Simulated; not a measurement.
Consider PtS2/PtS2 (1T bilayer).

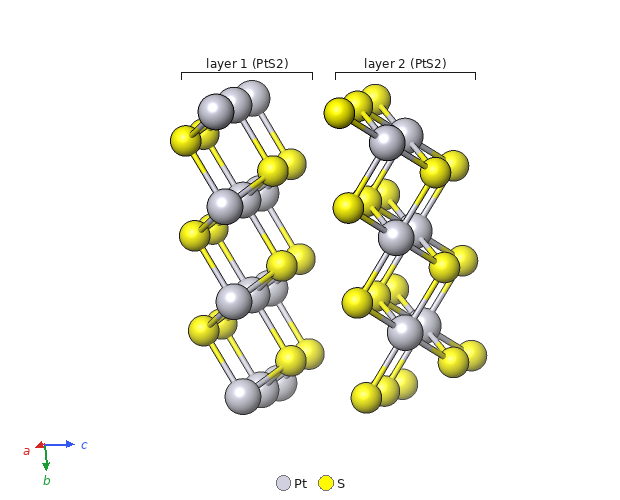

The structure (platinum light grey, sulfur yellow). Bonds to atoms that aren't drawn are left out. 2×3×1 cells are drawn. Some periodic images of atoms are drawn too.

The cell holds 6 atoms: 2 Pt and 4 S. Its edges and angles: a = 3.548 Å, b = 3.548 Å, c = 38.400 Å, α = 90.0°, β = 90.0°, γ = 120.0°. Regions: layer 1 (PtS2), 3 atoms (1 Pt and 2 S); layer 2 (PtS2), 3 atoms (1 Pt and 2 S). Vacuum lies along c.

```xyz
6
Lattice="3.5482 0.0000 0.0000 -1.7741 3.0728 0.0000 0.0000 0.0000 38.4000" Properties=species:S:1:pos:R:3
Pt    0.0000    0.0000   16.6360
S     0.0000    2.0486   17.8671
S     1.7741    1.0243   15.3956
Pt    1.7741    1.0243   21.7624
S     0.0000    2.0486   23.0044
S     0.0000    0.0000   20.5373
```

The structure was relaxed with PBE-D3(BJ). At the settings of the band run the largest force is still 0.10 eV/Å. The runs that relaxed it are not among those shown. Spin-orbit coupling is left out unless a run names it.

Gaps computed with an electronic-structure code without a self-energy: PBE 1.04 eV, PBE+SOC 1.05 eV and HSE06 1.74 eV.

Question: Estimate the G0W0@PBE gap with 6×6×1 mesh, 617 empty bands, screening to 75 eV, PAW set soft_1 files.

About 2.05 eV: on its mesh the run moves the gap from 1.32 eV by +0.73 eV. A band edge moves to another state on the way. Among the scalar-relativistic levels given, HSE06 is nearest (−0.31 eV). Bands and cutoff are finite, so the gap is not at the basis limit. The miss can reach some tenths of an eV and take either sign; the mesh is an error of its own. The mesh in the plane is coarse for a sheet; gap and any exciton binding can still move on denser ones. The runs have no spin polarisation. For a closed low-spin shell that is the natural state; where a d or f shell is open it is a constraint, and the gap is then not the crystal's own. With d states at the gap, one-shot GW leans hard on its start. The many-body steps are scalar-relativistic: spin-orbit coupling is not in them.

Wall times in the study that this comes from, which may hold more runs than are used here (PtS2, 6 atoms, k-mesh 6×6×1, cutoff 420 eV), all on 4 threads of Arm Neoverse V2, shared host:

| run | level | empty bands | screening cutoff | frequencies | wall time |
| --- | --- | --- | --- | --- | --- |
| SCF and bands | PBE | – | – | – | 8.1 s |
| G0W0 | PBE | 617 | 75 eV | contour deformation | 10 min |
| SCF and bands | HSE06 | – | – | – | 2.5 min |
| SCF and bands | PBE, spin-orbit | – | – | – | 37 s |

[Paths, hosts, dates, memory and timing lines, banners, echoed tables and standing remarks are left out of the program output.]

[Logs are printed without paths, hosts, clocks, repeated set-up lines and the standing remarks that a program may print on its own settings, such as how far it seeks lower states.]

[Runs of the session that timed out or met a known fault of the program may be left out.]

[Cells called generated may have been cut or substituted from an entry of the Crystallography Open Database or the Materials Project.]

[Hosts, paths, dates, database ids (printed as entryN), source tags and the programs' standing remarks are cut or masked in the printed files.]
